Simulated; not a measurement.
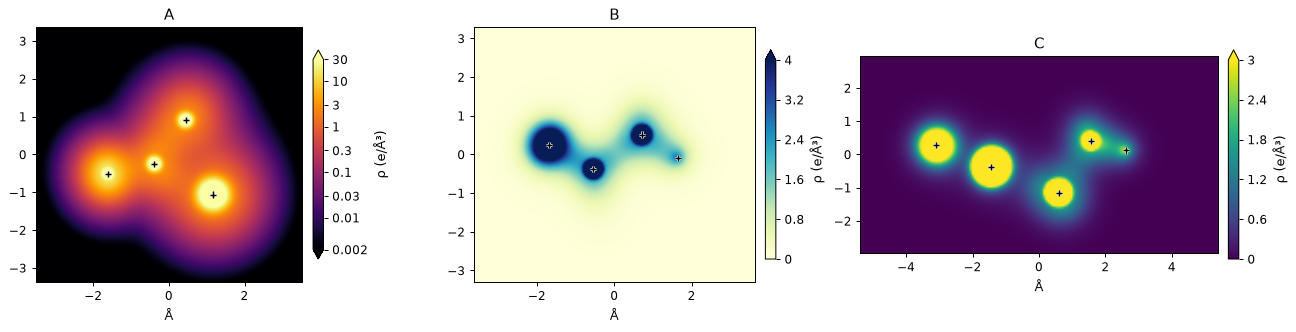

The total electron density of 3 systems, each on a plane through atoms (crosses mark nuclei in the plane).

The calculation used an electronic-structure code, isolated molecule in a Gaussian basis; Kohn-Sham density functional theory, functional PBE0.

System 1: C2H5O2 (SMILES C[C@H]([O-])O) (charge −1), the plane of atoms C2, C1 and H6. Geometry: B3LYP-D3(BJ)/def2-SVPD.

```yaml
atoms:
  - { symbol: C, position_ang: [-0.4943, 0.2507, -2.5264] }
  - { symbol: C, position_ang: [-0.0011, 0.5823, -1.0963] }
  - { symbol: O, position_ang: [0.9845, 1.4360, -1.0227] }
  - { symbol: O, position_ang: [0.3829, -0.7605, -0.4968] }
  - { symbol: H, position_ang: [0.3680, -0.0731, -3.1304] }
  - { symbol: H, position_ang: [-1.2577, -0.5469, -2.5203] }
  - { symbol: H, position_ang: [-0.9251, 1.1597, -2.9775] }
  - { symbol: H, position_ang: [-0.9200, 0.8571, -0.4894] }
  - { symbol: H, position_ang: [1.2756, -0.5389, -0.2005] }
```

System 2: CH4OSZn, the plane of atoms S3, C1 and H7. Geometry: B3LYP-D3(BJ)/def2-SVP.

```xyz
8

C    -1.6628    0.9416   -0.8345
O     1.5897   -0.6726    2.0956
S    -0.1556    0.0292   -1.3864
Zn    0.7665   -0.4165    0.5358
H    -1.4113    1.8611   -0.2875
H    -2.3239    0.3149   -0.2194
H    -2.2063    1.2219   -1.7480
H     1.4170   -1.5334    2.4990
```

System 3: C2H2FSe (SMILES FC1=[Se+]C1) (charge +1), the plane of atoms C2, C1 and Se4. Geometry: r2SCAN-D4/def2-SVP.

```yaml
atoms:
  - { symbol: C, position_ang: [-0.7924, -0.5304, -0.1921] }
  - { symbol: C, position_ang: [0.1880, -0.1984, 0.7983] }
  - { symbol: F, position_ang: [0.6617, 0.8458, 1.3261] }
  - { symbol: Se, position_ang: [0.3512, -1.9503, 0.8624] }
  - { symbol: H, position_ang: [-0.5411, -0.4502, -1.2610] }
  - { symbol: H, position_ang: [-1.8614, -0.5245, 0.0708] }
```

### Which map belongs to which system?

Panel A is system 3, C2H2FSe: the plane holds C, F and Se. C–F (1.26 Å): ρ at the midpoint is about 2.9 e/Å³. Panel B is system 1, C2H5O2: the plane holds C, O and H. C–O (1.31 Å): ρ at the midpoint is about 2.7 e/Å³. Panel C is system 2, CH4OSZn: the plane holds C, O, S, Zn and H. Zn–O (1.78 Å): the density is about 0.9 e/Å³ at the midpoint.

Time and hardware: 3 timed runs behind this (inputs of 6 to 9 atoms) took 3 to 8.4 s of wall time each, on 2 threads of Arm Neoverse V1 or Arm Neoverse V2. Launch command: `dft run input.yaml --threads 2 --pin off --max-ram 4350MiB --events-out events.jsonl --progress --plain --runs-dir runs`. The hosts were shared with other jobs. The program was a development build.
